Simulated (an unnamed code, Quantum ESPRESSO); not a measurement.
# 1T-CaBr2, 1 layer: response to a perpendicular field, part 3 of 6

Wanted: polarisability and gap of 1T-CaBr2, 1 layer against a perpendicular field.

Quantum ESPRESSO 7.5; plane-wave DFT, PBE, GBRV ultrasoft pseudopotentials; geometry and cross-check by the unnamed code with PAW datasets.

So far. Step 3 (Self-consistent run: no field): The run needed 10 iterations to bring the estimated error under 1e-09 Ry. Step 4 (Electrostatic potential): The vacuum is flat to 0.1 meV/Å, so its level is well defined. Inside the slab the curve depends on the local part of the pseudopotentials; only the vacuum level has a meaning of its own.

## Step 5: Bands along a path: no field

The density is frozen and the levels are solved along a path.

f0.bands.in reads:

```
&control
  prefix = 'f0.bands'
  outdir = './out'
  pseudo_dir = './pseudo'
  calculation = 'bands'
  tefield = .true.
  dipfield = .true.
/
&system
  ibrav = 0
  nat = 3
  ntyp = 2
  ecutwfc = 40
  ecutrho = 200
  occupations = 'smearing'
  smearing = 'fd'
  degauss = 0.004
  edir = 3
  emaxpos = 0.97
  eopreg = 0.04
  eamp = 0.0
  nbnd = 18
/
&electrons
  conv_thr = 1e-07
  mixing_beta = 0.4
  electron_maxstep = 120
  mixing_mode = 'local-TF'
/
ATOMIC_SPECIES
  Br  79.9040  br_pbe_v1.4.uspp.F.UPF
  Ca  40.0780  ca_pbe_v1.uspp.F.UPF
CELL_PARAMETERS angstrom
  4.27691347876075 0.00000000000000 -0.00000000000000
  -2.13845673938037 3.70391572239488 0.00000000000000
  -0.00000000000000 0.00000000000000 20.02392504320000
ATOMIC_POSITIONS crystal
  Br  0.666666666667 0.333333333333 0.421853319382
  Ca  0.000000000000 0.000000000000 0.500000015574
  Br  0.333333333333 0.666666666667 0.578146665044
K_POINTS crystal_b
4
  0.0000000000 0.0000000000 0.0000000000 14
  0.5000000000 0.0000000000 0.0000000000 14
  0.3333333333 0.3333333333 0.0000000000 14
  0.0000000000 0.0000000000 0.0000000000 1
```

Started as:

```bash
$ cp -r out/f0.save out/f0.bands.save
$ cp out/f0.xml out/f0.bands.xml
$ OMP_NUM_THREADS=1 mpirun -n 4 pw.x -nk 4 -in f0.bands.in > f0.bands.out
```

The log of the run:

```text
[banner, memory and clock lines left out]
Program PWSCF v.7.5 starts

          URL

     Presently no symmetry can be used with electric field

     Atomic positions and unit cell read from directory:
     ./out/f0.bands.save/

     G-vector sticks info

     bravais-lattice index     =            0
     lattice parameter (alat)  =       8.0822  a.u.
     unit-cell volume          =    2140.6091 (a.u.)^3
     number of atoms/cell      =            3
     number of atomic types    =            2
     number of electrons       =        24.00
     number of Kohn-Sham states=           18
     kinetic-energy cutoff     =      40.0000  Ry
     charge density cutoff     =     200.0000  Ry
     Exchange-correlation= SLA  PW   PBE  PBE
                           (   1   4   3   4   0   0   0)

     celldm(1)=   8.082195  celldm(2)=   0.000000  celldm(3)=   0.000000
     celldm(4)=   0.000000  celldm(5)=   0.000000  celldm(6)=   0.000000

     crystal axes: (cart. coord. in units of alat)
               a(1) = (   1.000000   0.000000  -0.000000 )
               a(2) = (  -0.500000   0.866025   0.000000 )
               a(3) = (  -0.000000   0.000000   4.681863 )

     reciprocal axes: (cart. coord. in units 2 pi/alat)
               b(1) = (  1.000000  0.577350  0.000000 )
               b(2) = ( -0.000000  1.154701 -0.000000 )
               b(3) = (  0.000000  0.000000  0.213590 )

     PseudoPot. # 1 for Br read from file:
     ./pseudo/br_pbe_v1.4.uspp.F.UPF
     Pseudo is Ultrasoft + core correction, Zval =  7.0
     Generated by new atomic code, or converted to UPF format
     Using radial grid of  879 points,  6 beta functions with:
                l(1) =   0
                l(2) =   0
                l(3) =   1
                l(4) =   1
                l(5) =   2
                l(6) =   2
     Q(r) pseudized with  8 coefficients,  rinner =    1.100   1.100   1.100
                                                       1.100   1.100

     PseudoPot. # 2 for Ca read from file:
     ./pseudo/ca_pbe_v1.uspp.F.UPF
     Pseudo is Ultrasoft + core correction, Zval = 10.0
     Generated by new atomic code, or converted to UPF format
     Using radial grid of  845 points,  6 beta functions with:
                l(1) =   0
                l(2) =   0
                l(3) =   1
                l(4) =   1
                l(5) =   2
                l(6) =   2
     Q(r) pseudized with  8 coefficients,  rinner =    1.500   1.500   1.500
                                                       1.500   1.500

     atomic species   valence    mass     pseudopotential
     Br                7.00    79.90400     Br( 1.00)
     Ca               10.00    40.07800     Ca( 1.00)

     No symmetry found

   Cartesian axes

     site n.     atom                  positions (alat units)
         1        Br     tau(   1) = (   0.5000000   0.2886751   1.9750597  )
         2        Ca     tau(   2) = (   0.0000000   0.0000000   2.3409318  )
         3        Br     tau(   3) = (  -0.0000000   0.5773503   2.7068038  )

     number of k points=    43  Fermi-Dirac smearing, width (Ry)=  0.0040
                       cart. coord. in units 2pi/alat
        k(    1) = (   0.0000000   0.0000000   0.0000000), wk =   0.0465116
        k(    2) = (   0.0357143   0.0206197   0.0000000), wk =   0.0465116
        k(    3) = (   0.0714286   0.0412393   0.0000000), wk =   0.0465116
        k(    4) = (   0.1071429   0.0618590   0.0000000), wk =   0.0465116
        k(    5) = (   0.1428571   0.0824786   0.0000000), wk =   0.0465116
        k(    6) = (   0.1785714   0.1030983   0.0000000), wk =   0.0465116
        k(    7) = (   0.2142857   0.1237179   0.0000000), wk =   0.0465116
        k(    8) = (   0.2500000   0.1443376   0.0000000), wk =   0.0465116
        k(    9) = (   0.2857143   0.1649572   0.0000000), wk =   0.0465116
        k(   10) = (   0.3214286   0.1855769   0.0000000), wk =   0.0465116
        k(   11) = (   0.3571429   0.2061965   0.0000000), wk =   0.0465116
        k(   12) = (   0.3928571   0.2268162   0.0000000), wk =   0.0465116
        k(   13) = (   0.4285714   0.2474358   0.0000000), wk =   0.0465116
        k(   14) = (   0.4642857   0.2680555   0.0000000), wk =   0.0465116
        k(   15) = (   0.5000000   0.2886751   0.0000000), wk =   0.0465116
        k(   16) = (   0.4880952   0.3092948   0.0000000), wk =   0.0465116
        k(   17) = (   0.4761905   0.3299144   0.0000000), wk =   0.0465116
        k(   18) = (   0.4642857   0.3505341   0.0000000), wk =   0.0465116
        k(   19) = (   0.4523810   0.3711537   0.0000000), wk =   0.0465116
        k(   20) = (   0.4404762   0.3917734   0.0000000), wk =   0.0465116
        k(   21) = (   0.4285714   0.4123930   0.0000000), wk =   0.0465116
        k(   22) = (   0.4166667   0.4330127   0.0000000), wk =   0.0465116
        k(   23) = (   0.4047619   0.4536324   0.0000000), wk =   0.0465116
        k(   24) = (   0.3928571   0.4742520   0.0000000), wk =   0.0465116
        k(   25) = (   0.3809524   0.4948717   0.0000000), wk =   0.0465116
        k(   26) = (   0.3690476   0.5154913   0.0000000), wk =   0.0465116
        k(   27) = (   0.3571429   0.5361110   0.0000000), wk =   0.0465116
        k(   28) = (   0.3452381   0.5567306   0.0000000), wk =   0.0465116
        k(   29) = (   0.3333333   0.5773503   0.0000000), wk =   0.0465116
        k(   30) = (   0.3095238   0.5361110   0.0000000), wk =   0.0465116
        k(   31) = (   0.2857143   0.4948717   0.0000000), wk =   0.0465116
        k(   32) = (   0.2619048   0.4536324   0.0000000), wk =   0.0465116
        k(   33) = (   0.2380952   0.4123930   0.0000000), wk =   0.0465116
        k(   34) = (   0.2142857   0.3711537   0.0000000), wk =   0.0465116
        k(   35) = (   0.1904762   0.3299144   0.0000000), wk =   0.0465116
        k(   36) = (   0.1666667   0.2886751   0.0000000), wk =   0.0465116
        k(   37) = (   0.1428571   0.2474358   0.0000000), wk =   0.0465116
        k(   38) = (   0.1190476   0.2061965   0.0000000), wk =   0.0465116
        k(   39) = (   0.0952381   0.1649572   0.0000000), wk =   0.0465116
        k(   40) = (   0.0714286   0.1237179   0.0000000), wk =   0.0465116
        k(   41) = (   0.0476190   0.0824786   0.0000000), wk =   0.0465116
        k(   42) = (   0.0238095   0.0412393   0.0000000), wk =   0.0465116
        k(   43) = (   0.0000000   0.0000000   0.0000000), wk =   0.0465116

     Dense  grid:   102363 G-vectors     FFT dimensions: (  40,  40, 180)

     Smooth grid:    73113 G-vectors     FFT dimensions: (  36,  36, 160)

     The potential is recalculated from file :
     ./out/f0.bands.save/charge-density

[...]
2.3685   2.4350

          k = 0.3214 0.1856 0.0000 (  9130 PWs)   bands (ev):

   -43.4483 -24.4871 -24.4711 -24.4386 -17.2312 -17.1203  -6.2931  -6.0069
    -5.4371  -5.3559  -5.0552  -4.8090   0.4957   1.7034   1.7711   1.9821
     2.4766   2.5468

          k = 0.3571 0.2062 0.0000 (  9150 PWs)   bands (ev):

   -43.4479 -24.4939 -24.4693 -24.4399 -17.2065 -17.1200  -6.3782  -6.0397
    -5.4061  -5.3454  -5.1067  -4.8704   0.4416   1.7591   1.8645   2.1398
     2.5197   2.6443

          k = 0.3929 0.2268 0.0000 (  9174 PWs)   bands (ev):

   -43.4477 -24.4998 -24.4675 -24.4410 -17.1873 -17.1182  -6.4579  -6.0633
    -5.3548  -5.3319  -5.1537  -4.9380   0.3973   1.8109   1.9425   2.3006
     2.5600   2.6716

          k = 0.4286 0.2474 0.0000 (  9180 PWs)   bands (ev):

   -43.4475 -24.5043 -24.4661 -24.4418 -17.1745 -17.1150  -6.5208  -6.0795
    -5.3149  -5.2924  -5.1956  -5.0089   0.3645   1.8537   2.0014   2.4453
     2.5931   2.6652

          k = 0.4643 0.2681 0.0000 (  9172 PWs)   bands (ev):

   -43.4473 -24.5071 -24.4652 -24.4423 -17.1678 -17.1118  -6.5606  -6.0889
    -5.2945  -5.2314  -5.2245  -5.0809   0.3444   1.8820   2.0380   2.5498
     2.6149   2.6530

          k = 0.5000 0.2887 0.0000 (  9166 PWs)   bands (ev):

   -43.4473 -24.5080 -24.4649 -24.4425 -17.1658 -17.1105  -6.5742  -6.0920
    -5.2781  -5.2530  -5.1600  -5.1467   0.3376   1.8919   2.0504   2.5894
     2.6225   2.6470

          k = 0.4881 0.3093 0.0000 (  9136 PWs)   bands (ev):

   -43.4473 -24.5078 -24.4648 -24.4428 -17.1653 -17.1106  -6.5714  -6.0912
    -5.2800  -5.2644  -5.1555  -5.1470   0.3465   1.8888   2.0386   2.5841
     2.5922   2.7055

          k = 0.4762 0.3299 0.0000 (  9148 PWs)   bands (ev):

   -43.4473 -24.5073 -24.4648 -24.4437 -17.1640 -17.1108  -6.5629  -6.0891
    -5.2943  -5.2855  -5.1479  -5.1461   0.3728   1.8795   2.0072   2.5494
     2.6002   2.7965

          k = 0.4643 0.3505 0.0000 (  9152 PWs)   bands (ev):

   -43.4473 -24.5065 -24.4647 -24.4451 -17.1618 -17.1112  -6.5488  -6.0856
    -5.3370  -5.2941  -5.1495  -5.1367   0.4155   1.8637   1.9647   2.5218
     2.6122   2.9081

          k = 0.4524 0.3712 0.0000 (  9144 PWs)   bands (ev):

   -43.4472 -24.5053 -24.4646 -24.4470 -17.1589 -17.1118  -6.5293  -6.0810
    -5.3896  -5.3051  -5.1522  -5.1287   0.4731   1.8413   1.9184   2.4975
     2.6263   3.0364

          k = 0.4405 0.3918 0.0000 (  9146 PWs)   bands (ev):

   -43.4472 -24.5038 -24.4644 -24.4494 -17.1553 -17.1124  -6.5046  -6.0753
    -5.4505  -5.3177  -5.1558  -5.1226   0.5435   1.8122   1.8725   2.4752
     2.6397   3.1779

          k = 0.4286 0.4124 0.0000 (  9142 PWs)   bands (ev):

   -43.4471 -24.5020 -24.4642 -24.4522 -17.1512 -17.1133  -6.4749  -6.0690
    -5.5178  -5.3312  -5.1602  -5.1182   0.6246   1.7768   1.8290   2.4551
     2.6494   3.3298

          k = 0.4167 0.4330 0.0000 (  9146 PWs)   bands (ev):

   -43.4471 -24.4999 -24.4640 -24.4554 -17.1467 -17.1142  -6.4406  -6.0622
    -5.5897  -5.3450  -5.1650  -5.1155   0.7142   1.7359   1.7882   2.4384
     2.6531   3.4894

          k = 0.4048 0.4536 0.0000 (  9160 PWs)   bands (ev):

   -43.4471 -24.4976 -24.4639 -24.4588 -17.1420 -17.1151  -6.4021  -6.0553
    -5.6645  -5.3583  -5.1697  -5.1145   0.8100   1.6906   1.7493   2.4265
     2.6495   3.6512

          k = 0.3929 0.4743 0.0000 (  9160 PWs)   bands (ev):

   -43.4470 -24.4951 -24.4637 -24.4624 -17.1374 -17.1162  -6.3599  -6.0488
    -5.7401  -5.3707  -5.1735  -5.1153   0.9098   1.6424   1.7110   2.4211
     2.6385   3.7625

          k = 0.3810 0.4949 0.0000 (  9168 PWs)   bands (ev):

   -43.4470 -24.4924 -24.4662 -24.4635 -17.1329 -17.1173  -6.3148  -6.0428
    -5.8147  -5.3816  -5.1756  -5.1180   1.0114   1.5929   1.6721   2.4232
     2.6206   3.8828

          k = 0.3690 0.5155 0.0000 (  9154 PWs)   bands (ev):

   -43.4469 -24.4895 -24.4699 -24.4634 -17.1289 -17.1184  -6.2676  -6.0378
    -5.8862  -5.3908  -5.1751  -5.1229   1.1123   1.5443   1.6314   2.4336
     2.5972   4.0046

          k = 0.3571 0.5361 0.0000 (  9148 PWs)   bands (ev):

   -43.4469 -24.4865 -24.4736 -24.4632 -17.1255 -17.1195  -6.2202  -6.0340
    -5.9518  -5.3979  -5.1715  -5.1301   1.2079   1.5009   1.5882   2.4519
     2.5695   4.1166

          k = 0.3452 0.5567 0.0000 (  9146 PWs)   bands (ev):

   -43.4469 -24.4835 -24.4771 -24.4632 -17.1230 -17.1205  -6.1778  -6.0316
    -6.0057  -5.4024  -5.1640  -5.1399   1.2863   1.4741   1.5424   2.4771
     2.5391   4.1999

          k = 0.3333 0.5774 0.0000 (  9138 PWs)   bands (ev):

   -43.4469 -24.4804 -24.4804 -24.4632 -17.1215 -17.1215  -6.1573  -6.0305
    -6.0305  -5.4039  -5.1523  -5.1523   1.3168   1.4940   1.4940   2.5074
     2.5074   4.2307

          k = 0.3095 0.5361 0.0000 (  9152 PWs)   bands (ev):

   -43.4469 -24.4859 -24.4742 -24.4632 -17.1231 -17.1222  -6.2101  -6.0315
    -5.9633  -5.3970  -5.1855  -5.1162   1.2681   1.3921   1.6354   2.4455
     2.5712   4.1496

          k = 0.2857 0.4949 0.0000 (  9144 PWs)   bands (ev):

   -43.4470 -24.4895 -24.4691 -24.4628 -17.1290 -17.1243  -6.2693  -6.0343
    -5.8594  -5.3747  -5.2294  -5.0648   1.2060   1.2876   1.7701   2.3915
     2.6126   3.9994

          k = 0.2619 0.4536 0.0000 (  9170 PWs)   bands (ev):

   -43.4472 -24.4910 -24.4675 -24.4595 -17.1424 -17.1248  -6.2990  -6.0344
    -5.7573  -5.3362  -5.2817  -5.0020   1.1584   1.1869   1.8629   2.3414
     2.5953   3.8102

          k = 0.2381 0.4124 0.0000 (  9148 PWs)   bands (ev):

   -43.4474 -24.4900 -24.4685 -24.4544 -17.1626 -17.1246  -6.2968  -6.0269
    -5.6649  -5.3373  -5.2825  -4.9330   1.0956   1.1283   1.9151   2.2760
     2.4990   3.5789

          k = 0.2143 0.3712 0.0000 (  9150 PWs)   bands (ev):

   -43.4478 -24.4867 -24.4705 -24.4495 -17.1889 -17.1238  -6.2678  -6.0077
    -5.5864  -5.3877  -5.2157  -4.8634   1.0186   1.1143   1.9393   2.1766
     2.3407   3.3214

          k = 0.1905 0.3299 0.0000 (  9160 PWs)   bands (ev):

   -43.4482 -24.4811 -24.4731 -24.4449 -17.2204 -17.1223  -6.2240  -5.9736
    -5.5234  -5.4195  -5.1393  -4.7987   0.9594   1.1128   1.9420   2.0442
     2.1578   3.0530

          k = 0.1667 0.2887 0.0000 (  9146 PWs)   bands (ev):

   -43.4486 -24.4760 -24.4739 -24.4410 -17.2553 -17.1204  -6.1849  -5.9229
    -5.4693  -5.4202  -5.0573  -4.7447   0.9201   1.1170   1.8911   1.9202
     1.9832   2.7897

          k = 0.1429 0.2474 0.0000 (  9114 PWs)   bands (ev):

   -43.4490 -24.4791 -24.4654 -24.4376 -17.2918 -17.1182  -6.1697  -5.8554
    -5.4192  -5.3769  -4.9746  -4.7062   0.9007   1.1162   1.7514   1.8346
     1.8398   2.5647

          k = 0.1190 0.2062 0.0000 (  9118 PWs)   bands (ev):

   -43.4495 -24.4822 -24.4564 -24.4348 -17.3276 -17.1159  -6.1828  -5.7729
    -5.3991  -5.2624  -4.8959  -4.6873   0.9002   1.0951   1.6345   1.6664
     1.7421   2.4206

          k = 0.0952 0.1650 0.0000 (  9110 PWs)   bands (ev):

   -43.4499 -24.4850 -24.4477 -24.4326 -17.3606 -17.1136  -6.2134  -5.6788
    -5.3891  -5.1129  -4.8255  -4.6902   0.9169   1.0363   1.4388   1.5591
     1.6968   2.3548

          k = 0.0714 0.1237 0.0000 (  9096 PWs)   bands (ev):

   -43.4502 -24.4875 -24.4400 -24.4309 -17.3887 -17.1116  -6.2488  -5.5795
    -5.3849  -4.9559  -4.7675  -4.7133   0.9229   0.9488   1.2393   1.5168
     1.7022   2.3310

          k = 0.0476 0.0825 0.0000 (  9087 PWs)   bands (ev):

   -43.4505 -24.4894 -24.4340 -24.4297 -17.4101 -17.1101  -6.2794  -5.4852
    -5.3840  -4.8176  -4.7521  -4.7229   0.7678   0.9899   1.1193   1.4968
     1.7487   2.3244

          k = 0.0238 0.0412 0.0000 (  9117 PWs)   bands (ev):

   -43.4507 -24.4906 -24.4301 -24.4290 -17.4235 -17.1091  -6.2998  -5.4129
    -5.3843  -4.7890  -4.7220  -4.6967   0.6402   1.0270   1.0605   1.4882
     1.8172   2.3236

          k = 0.0000 0.0000 0.0000 (  9107 PWs)   bands (ev):

   -43.4507 -24.4910 -24.4288 -24.4288 -17.4281 -17.1088  -6.3069  -5.3846
    -5.3846  -4.8055  -4.6878  -4.6878   0.5924   1.0424   1.0424   1.4858
     1.8574   2.3237

     XML data file, pseudopotentials, collected wavefunctions

[key lines of the parts left out:]
Dipole field          0.0000 Ry au,
```

Numbers from this step:

| Quantity | Value |
| --- | --- |
| valence top, on the run's zero | -4.687 eV |
| conduction bottom, on the run's zero | 0.3376 eV |

Band numbers count within the set of bands kept for display. Electronic bands along the path, in eV, zero at the highest filled level of the SCF mesh; v1 is the highest filled band, c1 the lowest empty one:

```csv
point,v4,v3,v2,v1,c1,c2,c3,c4
Γ,-0.70,-0.12,0.00,0.00,5.28,5.73,5.73,6.17
M,-0.59,-0.57,-0.47,-0.46,5.03,6.58,6.74,7.28
K,-1.34,-0.72,-0.46,-0.46,6.00,6.18,6.18,7.20
Γ,-0.70,-0.12,0.00,0.00,5.28,5.73,5.73,6.17
```

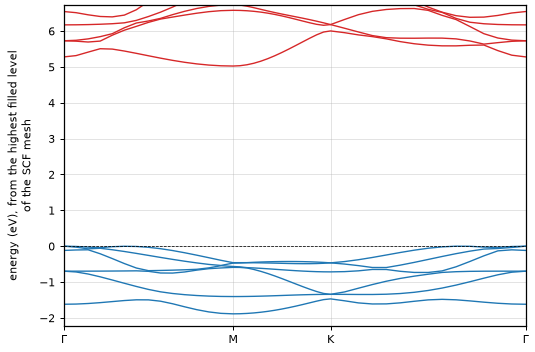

Electronic bands along the path; lines of filled and empty bands in two colours.

Along this path the valence top lies between K and Γ and the conduction bottom at M.

## Step 6: SCF with pw.x: field 0.1 V/Å

eamp is the field in Hartree atomic units (1 a.u. = 51.42 V/Å). With dipfield on, it is the field in the vacuum beside an isolated sheet. The run starts from the density of the one before.

f1.in reads:

```
&control
  prefix = 'f1'
  outdir = './out'
  pseudo_dir = './pseudo'
  calculation = 'scf'
  tprnfor = .true.
  tefield = .true.
  dipfield = .true.
/
&system
  ibrav = 0
  nat = 3
  ntyp = 2
  ecutwfc = 40
  ecutrho = 200
  occupations = 'smearing'
  smearing = 'fd'
  degauss = 0.004
  edir = 3
  emaxpos = 0.97
  eopreg = 0.04
  eamp = 0.00194469
/
&electrons
  conv_thr = 1e-09
  mixing_beta = 0.4
  electron_maxstep = 120
  mixing_mode = 'plain'
  startingpot = 'file'
/
ATOMIC_SPECIES
  Br  79.9040  br_pbe_v1.4.uspp.F.UPF
  Ca  40.0780  ca_pbe_v1.uspp.F.UPF
CELL_PARAMETERS angstrom
  4.27691347876075 0.00000000000000 -0.00000000000000
  -2.13845673938037 3.70391572239488 0.00000000000000
  -0.00000000000000 0.00000000000000 20.02392504320000
ATOMIC_POSITIONS crystal
  Br  0.666666666667 0.333333333333 0.421853319382
  Ca  0.000000000000 0.000000000000 0.500000015574
  Br  0.333333333333 0.666666666667 0.578146665044
K_POINTS automatic
  6 6 1 0 0 0
```

Started as:

```bash
$ cp -r out/f0.save out/f1.save
$ OMP_NUM_THREADS=1 mpirun -n 4 pw.x -nk 2 -in f1.in > f1.out
```

The log of the run:

```text
[banner, memory and clock lines left out]
Program PWSCF v.7.5 starts
[...]
number of electrons       =        24.00
     number of Kohn-Sham states=           16
     kinetic-energy cutoff     =      40.0000  Ry
     charge density cutoff     =     200.0000  Ry
[...]
number of k points=    20  Fermi-Dirac smearing, width (Ry)=  0.0040
[...]
Dense  grid:   102363 G-vectors     FFT dimensions: (  40,  40, 180)
[...]
The initial density is read from file :
[...]
negative rho (up, down):  4.906E-05 0.000E+00
[...]
Starting wfcs are   18 randomized atomic wfcs
[...]
negative rho (up, down):  4.887E-05 0.000E+00
[...]
estimated scf accuracy    <       0.00131906 Ry
[...]
negative rho (up, down):  4.891E-05 0.000E+00
[...]
estimated scf accuracy    <       0.00030481 Ry
[...]
negative rho (up, down):  4.899E-05 0.000E+00
[...]
estimated scf accuracy    <       0.00000462 Ry
[...]
negative rho (up, down):  4.899E-05 0.000E+00
[...]
estimated scf accuracy    <       0.00000424 Ry
[...]
negative rho (up, down):  4.902E-05 0.000E+00
[...]
estimated scf accuracy    <       0.00000015 Ry
[...]
negative rho (up, down):  4.902E-05 0.000E+00
[...]
estimated scf accuracy    <       0.00000004 Ry
[...]
negative rho (up, down):  4.902E-05 0.000E+00
[...]
Computed dipole along edir(3) :
        Dipole                0.0698 Ry au,          0.1773 Debye
        Dipole field          0.0004 Ry au,
        E field amplitude [Ha a.u.]:  1.9447E-03
        Potential amp.        0.1115 Ry
        Total length         36.3261 bohr
[...]
the Fermi energy is    -2.7493 ev
!    total energy              =    -169.07502976 Ry
     estimated scf accuracy    <          7.7E-10 Ry
     smearing contrib. (-TS)   =      -0.00000000 Ry
     internal energy E=F+TS    =    -169.07502976 Ry
[...]
one-electron contribution =    -521.04292373 Ry
     hartree contribution      =     261.64365391 Ry
     xc contribution           =     -64.25648392 Ry
     ewald contribution        =     154.58096677 Ry
     electric field correction =      -0.00024278 Ry
     convergence has been achieved in   7 iterations
     negative rho (up, down):  4.902E-05 0.000E+00
[...]
Total force =     0.002601     Total SCF correction =     0.000058
[...]
```

Numbers from this step:

```
free energy                          : -2300.3830 eV
Fermi energy                         : -2.749 eV
dipole along the normal              : 0.03691 e·Å
valence top, on the run's zero       : -4.671 eV
conduction bottom, on the run's zero : 0.3530 eV
gap by band count                    : 5.024 eV
```

The dipole goes from 0.0000 to 0.0369 e Å, 0.3691 e Å per V/Å.

## Step 7: Potential by pp.x

f1.pot.in reads:

```
&inputpp
  prefix = 'f1'
  outdir = './out'
  filplot = 'f1.pot.dat'
  plot_num = 11
/
```

Started as:

```bash
$ OMP_NUM_THREADS=1 mpirun -n 4 pp.x -in f1.pot.in > f1.pot.out
```

This step gave:

| Quantity | Value |
| --- | --- |
| slope of the potential above | 0.1000 eV/Å |
| upper vacuum line continued to the top atoms, over the valence top | 7.559 eV |
| slope of the potential below | 0.09999 eV/Å |
| lower vacuum line continued to the bottom atoms, over the valence top | 7.668 eV |

The slope in the vacuum is 0.100 eV/Å for an applied 0.10 V/Å, as it should be.

(Continued in part 4 of 6.)

[Logs are printed without paths, hosts, clocks, repeated set-up lines and the standing remarks that a program may print on its own settings, such as how far it seeks lower states.]

[Hosts, paths, dates, database ids (printed as entryN), source tags and the programs' standing remarks are cut or masked in the printed files.]

[Maps of the electrostatic potential energy from the unnamed code leave out the sawtooth potential of an applied field or a dipole correction, so their vacuum need not be flat; planar profiles and work functions include it.]
